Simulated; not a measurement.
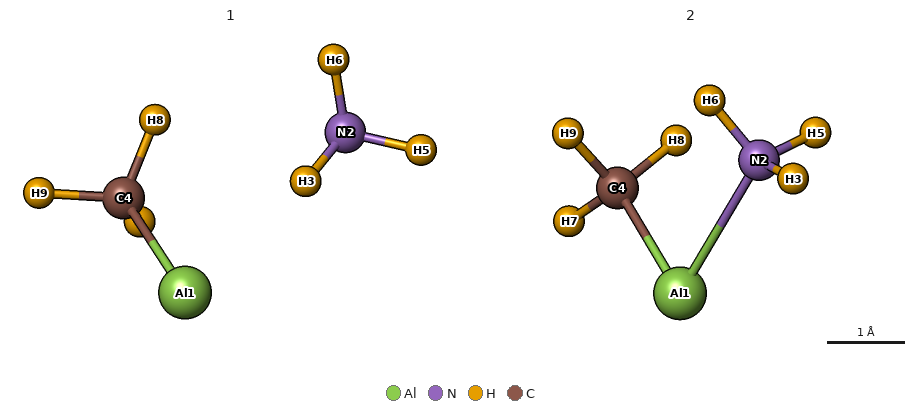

Two geometries of CH$_{6}$AlN, drawn at one scale. One is the start of a relaxation, the other its converged end. A ball-and-stick model, seen from a free direction.

Method: UKS PBE/def2-SVPD. Settings: collinear spin; force threshold 0.03 eV/Å; at most 50 steps.

Question: Which of the two is the end point?

Answer: Structure 2 is the relaxed one. The run was meant to prepare an end point of a later path (reaction) calculation, from a guessed geometry; whether the relaxed structure still is that end point isn't judged here. Over 22 accepted moves (23 points after the start) the energy falls by 40.9 kJ/mol. The largest force component goes from 0.23 to 0.02 eV/Å. The line search rejected the trial step at point 14 of the run, counted from 0. The atom that moves furthest after the best rigid fit is H9 (1.38 Å). By element the largest moves are H 1.38 Å, N 0.72 Å, C 0.51 Å, Al 0.47 Å. Among the contacts that change: Al1–N2 3.213 → 2.265 Å, Al1–C4 2.010 → 2.037 Å, C4–H8 1.112 → 1.116 Å. New bonds form, among them: Al1–N2 (3.21 → 2.26 Å). Among the angles between lasting bonds that change: Al1–C4–H8 110.2° → 112.6°.

Limits of the set-up: the start holds two separate molecules, 2.8 Å apart at their closest, whose relative position is a soft coordinate and is computed without a dispersion correction.

Run time: the PBE/def2-SVPD relaxation behind this (9 atoms in its input) took 58 s of wall time on 4 threads of Arm Neoverse N1, with a peak memory of 0.17 GiB. Launch command: `dft run input.yaml --threads 4 --pin off --max-ram 5120MiB --backend cpu --events-out ev --progress --plain --runs-dir out`. The host was shared, and the program was a development build.
